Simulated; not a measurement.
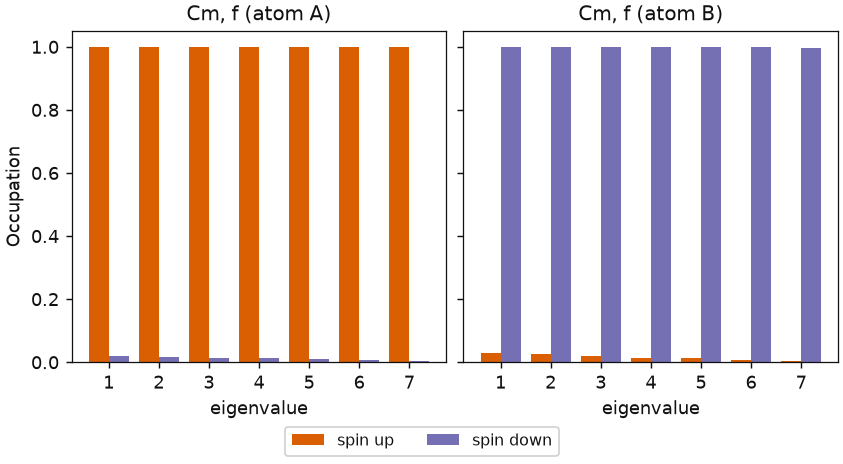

Eigenvalues of the local occupation matrix of the f shell, one panel for each unlike atom (Löwdin-orthogonalised atomic projectors).

Calculation on CmCl$_{3}$, space group P1 (No. 1), 8 atoms in the cell, a distorted cell.

Level of theory: DFT with PBE, PAW plane waves, Ueff = 4.74 eV on Cm f, spin-polarised, 3×3×5 k mesh, 420 eV cutoff.

Q: What configuration do these occupations show?

A: Counting eigenvalues over 0.6 as filled, Cm (atom A) has 7 filled f states (f⁷), 7 up and 0 down; the eigenvalues sum to 7.1; Cm (atom B) has 7 filled f states (f⁷), 0 up and 7 down; the eigenvalues sum to 7.1.

The run may have settled in a state above the lowest, so this need not be the ground state. The atoms aren't at rest in this cell (largest force 4.2 eV/Å), so the relaxed material can differ. Spin-orbit coupling is left out, which matters for Cm.

The run behind this (8 atoms in its input) needed 35 s (wall time) on one thread of Intel Xeon Gold 6455B (Sapphire Rapids). The host was shared, and the program was a development build.
